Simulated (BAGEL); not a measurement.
# UHF/def2-SVPD (density fitting with qzvpp-jkfit) run of GaHClO (SMILES [O][GaH][Cl])

What is the electronic atomisation energy of GaHClO at UHF/def2-SVPD (density fitting with qzvpp-jkfit)? 

The calculation is run with BAGEL 1.2.2.

18 further runs of the same task are left out: 4 that didn't finish, 14 set aside as unsound or not needed.

## 1. Starting point

The species is GaHClO (4 atoms), meant as a doublet with charge 0. SMILES: `[O][GaH][Cl]`. Geometry: relaxed at PBE0-D4/def2-TZVP.

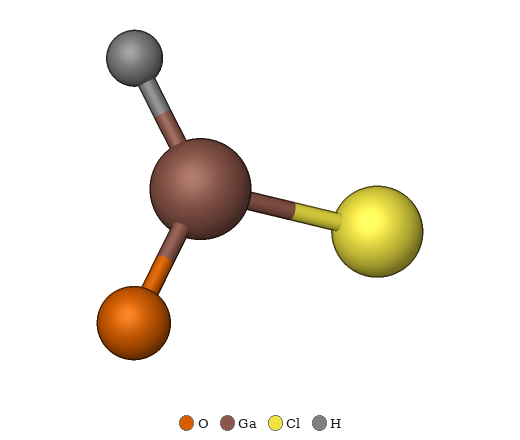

Viewed from a chosen angle; oxygen orange, gallium brown, chlorine yellow, hydrogen grey.

## 2. A single-point energy at UHF/def2-SVPD (density fitting with qzvpp-jkfit)

Input file input.json:

```json
{ "bagel": [

{
  "title": "molecule",
  "basis": "def2-svpd.json",
  "df_basis": "qzvpp-jkfit",
  "angstrom": true,
  "geometry": [
    { "atom": "O", "xyz": [      -1.739800,      -0.117700,      -0.212200 ] },
    { "atom": "Ga", "xyz": [       0.030900,       0.144300,      -0.061200 ] },
    { "atom": "Cl", "xyz": [       1.050700,      -1.557300,       0.708800 ] },
    { "atom": "H", "xyz": [       0.713700,       1.470500,      -0.455700 ] }
  ]
},

{ "title": "uhf", "nopen": 1 },

{ "title": "print", "file": "orbitals.molden", "orbitals": true }

]}
```

The basis set def2-SVPD is read from a file made from the Basis Set Exchange's data (not shown).

Run with:

```bash
$ BAGEL_NUM_THREADS=1 BAGEL input.json > input.out
```

Output:

```text
* using 1 threads per process

  ===============================================================
  ===============================================================

  *** Geometry ***

  { "atom" : "O", "xyz" : [     -3.287746,     -0.222421,     -0.401000 ] },
  { "atom" : "Ga", "xyz" : [      0.058393,      0.272687,     -0.115651 ] },
  { "atom" : "Cl", "xyz" : [      1.985535,     -2.942870,      1.339438 ] },
  { "atom" : "H", "xyz" : [      1.348698,      2.778842,     -0.861148 ] },

  Number of auxiliary basis functions:      489

  Since a DF basis is specified, we compute 2- and 3-index integrals:
    o Being stored without compression. Storage requirement is 0.036 GB

  Number of basis functions:       96
  Number of electrons      :       57

    * METHOD: MOLECULE                             0.25

  *** Open-shell HF ***

  === Nuclear Repulsion ===
   240.9364549103

      * DIIS with orbital gradients will be used.

  === UHF iteration (def2-svpd.json) ===
      0      -2457.10611593          0.05475951           0.18
      1      -2455.50848868          0.13923591           0.18
      2      -2455.21324172          0.10715940           0.18
[... 30 lines of this table left out ...]
     33      -2457.78207373          0.00000001           0.18
    * SCF iteration converged.

    * S^2 (UHF) is 0.7596

    * Permanent dipole moment:
           (   -0.490454,    -0.736248,     0.202384) a.u.

    * METHOD: UHF                                  6.21

    * METHOD: PRINT                                0.02

  ===============================================================
```

It took 6.9 s on 1 thread of Arm Neoverse V1, shared host; peak memory 0.14 GiB.

## 3. The Cl atom, same level

Input file job.json:

```json
{ "bagel" : [

{
  "title" : "molecule",
  "basis" : "def2-svpd.json",
  "df_basis" : "qzvpp-jkfit",
  "angstrom" : true,
  "geometry" : [
    { "atom" : "Cl", "xyz" : [    0.000000,    0.000000,    0.000000 ] }
  ]
},
{
  "title" : "uhf",
  "charge" : 0,
  "nopen" : 1
},
{
  "title" : "print",
  "file" : "orbitals.molden",
  "orbitals" : true
}

]}
```

The basis set def2-SVPD is read from a file made from the Basis Set Exchange's data (not shown).

Run the same way, it converges to -459.32618 Eh (log not shown).

## 4. The Ga atom, same level

Input file input.json:

```json
{ "bagel" : [

{
  "title" : "molecule",
  "basis" : "def2-svpd.json",
  "df_basis" : "qzvpp-jkfit",
  "angstrom" : "true",
  "geometry" : [
    { "atom" : "Ga", "xyz" : [    0.000000,    0.000000,    0.000000 ] }
  ]
},
{ "title" : "uhf", "nopen" : 1 },
{ "title" : "print", "file" : "orbitals.molden", "orbitals" : "true" }

]}
```

The basis set def2-SVPD is read from a file made from the Basis Set Exchange's data (not shown).

Run the same way, it converges to -1922.97466 Eh (log not shown).

## 5. The H atom

Input file input.json:

```json
{ "bagel": [

{
  "title": "molecule",
  "basis": "def2-svpd.json",
  "df_basis": "qzvpp-jkfit",
  "angstrom": "true",
  "geometry": [
    { "atom": "H", "xyz": [       0.000000,       0.000000,       0.000000 ] }
  ]
},

{ "title": "uhf", "nopen": 1 },

{ "title": "print", "file": "orbitals.molden", "orbitals": "true" }

]}
```

The basis set def2-SVPD is read from a file made from the Basis Set Exchange's data (not shown).

Run the same way, it converges to -0.49928 Eh (log not shown).

## 6. The O atom

Input file hf.json:

```json
{ "bagel" : [

{
  "title" : "molecule",
  "basis" : "def2-svpd.json",
  "df_basis" : "qzvpp-jkfit",
  "angstrom" : true,
  "geometry" : [
    { "atom" : "O", "xyz" : [    0.000000,    0.000000,    0.000000 ] }
  ]
},
{ "title" : "uhf", "nopen" : 2 },
{ "title" : "print", "file" : "orbitals.molden", "orbitals" : true }

]}
```

The basis set def2-SVPD is read from a file made from the Basis Set Exchange's data (not shown).

Run with:

```bash
$ BAGEL_NUM_THREADS=1 BAGEL hf.json > hf.out
```

Output:

```text
* using 1 threads per process

  ===============================================================
  ===============================================================

  *** Geometry ***

  { "atom" : "O", "xyz" : [      0.000000,      0.000000,      0.000000 ] },

  Number of auxiliary basis functions:       77

  Since a DF basis is specified, we compute 2- and 3-index integrals:
    o Being stored without compression. Storage requirement is 0.000 GB

  Number of basis functions:       23
  Number of electrons      :        8

    * METHOD: MOLECULE                             0.01

  *** Open-shell HF ***

  === Nuclear Repulsion ===
     0.0000000000

      * DIIS with orbital gradients will be used.

  === UHF iteration (def2-svpd.json) ===
      0        -74.70903403          0.01587166           0.00
      1        -74.72212529          0.00512375           0.00
      2        -74.72376004          0.00206897           0.00
      3        -74.72413790          0.00054968           0.00
      4        -74.72418384          0.00019422           0.00
      5        -74.72419364          0.00000785           0.00
      6        -74.72419400          0.00000279           0.00
      7        -74.72419405          0.00000095           0.00
      8        -74.72419405          0.00000038           0.00
      9        -74.72419405          0.00000003           0.00
     10        -74.72419405          0.00000000           0.00
    * SCF iteration converged.

    * S^2 (UHF) is 2.0087

    * Permanent dipole moment:
           (    0.000000,    -0.000000,    -0.000000) a.u.

    * METHOD: UHF                                  0.02

    * METHOD: PRINT                                0.00

  ===============================================================
```

Run time: 0.2 s. Hardware: 1 thread of Arm Neoverse V1, shared host.

## 7. Results

At UHF/def2-SVPD (density fitting with qzvpp-jkfit):

```
                     quantity           value
       molecule: total energy  -2457.78207 Eh
      molecule: dipole moment          2.31 D
               molecule: ⟨S²⟩           0.760
        Cl atom: total energy   -459.32618 Eh
       Cl atom: dipole moment          0.00 D
                Cl atom: ⟨S²⟩           0.757
        Ga atom: total energy  -1922.97466 Eh
       Ga atom: dipole moment          0.00 D
                Ga atom: ⟨S²⟩           0.763
         H atom: total energy     -0.49928 Eh
        H atom: dipole moment          0.00 D
                 H atom: ⟨S²⟩           0.750
         O atom: total energy    -74.72419 Eh
        O atom: dipole moment          0.00 D
                 O atom: ⟨S²⟩           2.009
electronic atomisation energy        7.014 eV
```

What this shows: Taking the molecule apart into free atoms costs 7.01 eV (677 kJ/mol), before zero-point energy and without spin-orbit coupling. Hartree–Fock lacks the correlation of the bonding pairs, which as a rule makes this value much too low; in minimal bases other errors can mask that.
